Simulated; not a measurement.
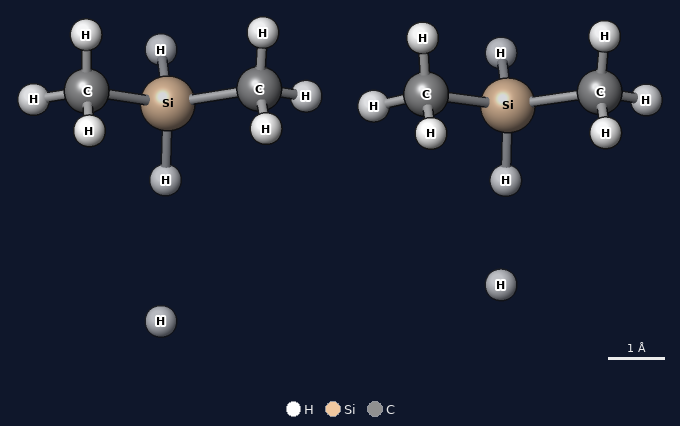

Two geometries of C2H9Si (multiplicity 2), drawn at one scale. One is the start of a relaxation, the other its converged end. The picture is a ball-and-stick view, seen at a tilt.

The calculation used UKS PBE-D4/6-31G* in the program. (collinear spin; force threshold 0.03 eV/Å; at most 50 steps)

Q: Which one is relaxed?

A: The left one is the relaxed one. The run was meant to prepare an end point of a later path (reaction) calculation, from a guessed geometry; whether the relaxed structure still is that end point isn't judged here. The energy falls by 1.38 kcal/mol in 7 geometry steps. Largest force component: 0.72 eV/Å at the start, 0.006 eV/Å at the end. The atom that moves furthest after the best rigid fit is an H atom (0.72 Å). Largest moves by element: H 0.72 Å, C 0.07 Å, Si 0.04 Å. Near-neighbour distances that change, for instance: H–Si 1.451 → 1.506 Å. Bond angles that change, for instance: H–Si–C 107.3° → 109.5°.

Timing: the PBE-D4/6-31G* relaxation behind this (12 atoms in its input) needed 16 s on 2 threads of Intel Xeon Platinum 8259CL (Skylake/Cascade Lake), with a peak memory of 0.15 GiB. The host was shared with other jobs. The program was a development build.
